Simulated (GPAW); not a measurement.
# Ga chain with one S atom in line: current against bias, fitted and tested on a withheld row

System: Ga chain with one S atom in line, 10 Ga and 1 S in the cell. Cell as run: a = 9.000, b = 9.000, c = 27.361 Å, angles 90.0, 90.0, 90.0°, 11 atoms. From the study “A Ga chain with one S atom in line: converging a transmission”.

Method: GPAW LCAO, PAW setups; Landauer transmission from Green's functions with principal layers (ASE), zero bias; GPAW LCAO, PAW setups; Landauer transmission from Green's functions with principal layers (ASE), zero bias (GPAW 26.7.0). Settings shared by all rows: szp(dzp) basis, PBE, grid spacing 0.2 Å, smearing width 0.1 eV, energies (-3, 3, 0.075) eV, broadening 0.0001 eV, 1×1×3 SCF mesh, 15 k-points along the leads, period 7.65 Å, temperature 77 K. The geometry was built from estimated bond lengths and not relaxed, so the numbers describe this model structure. The currents use the zero-bias T(E) throughout, which holds only while the bias is small against the distance to the nearest feature.

Current through one cell, from the zero-bias transmission. not self-consistent under bias; the bias window is split evenly.

Results; the value marked ? is withheld:

| bias (V) | current (μA) |
| --- | --- |
| 0.1 | 14.1 |
| 0.2 | 27.8 |
| 0.5 | 61.8 |
| 1 | ? |
| 1.5 | 154.4 |
| 2 | 201.7 |

Fit the rows given and predict the current at bias = 1 V.

**Law.** With a transmission fixed at zero bias and a window split evenly, the current is odd in the bias: the first term is the conductance and the next ones follow the change of the transmission across the window. In symbols, I = c1 V + c3 V³ + c5 V⁵, with current in μA.

**Fit.** Least squares on 5 rows gives c1 = 130.305, c3 = -18.395 and c5 = 2.7584.

| bias (V) | computed | fit | computed − fit |
| --- | --- | --- | --- |
| 0.1 | 14.1 | 13.01 | 1.09 |
| 0.2 | 27.8 | 25.91 | 1.89 |
| 0.5 | 61.8 | 62.94 | -1.14 |
| 1.5 | 154.4 | 154.32 | 0.08 |
| 2 | 201.7 | 201.72 | -0.02 |

In this fit the linear term is a conductance of 1.68 G₀ (G₀ = 77.48 μS).

**Prediction.** At bias = 1 V the law predicts 114.67 μA. The computed value is 108.1 μA, 6.57 below the prediction (5.7 % of it). The row lies between fitted rows, so this is an interpolation. The miss is 6 times the rms residual of the fit, 1.10.

So the prediction fails: the law follows the fitted rows but not this one.

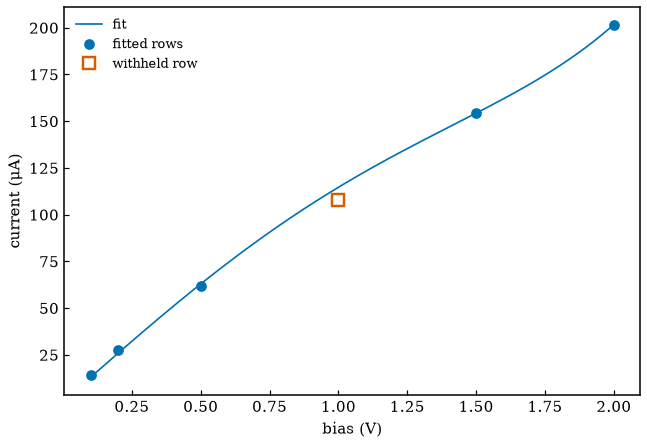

The rows, the fitted law and the withheld row.

Measured cost: 31 s on 1 thread of Arm Neoverse V1, shared host (GPAW, transmission, PBE, LCAO, Ga10S, 11 atoms, k-mesh 1×1×3, basis szp(dzp), transverse mesh 1×1).

[Hosts, paths, dates, database ids (printed as entryN), source tags and the programs' standing remarks are cut or masked in the printed files.]
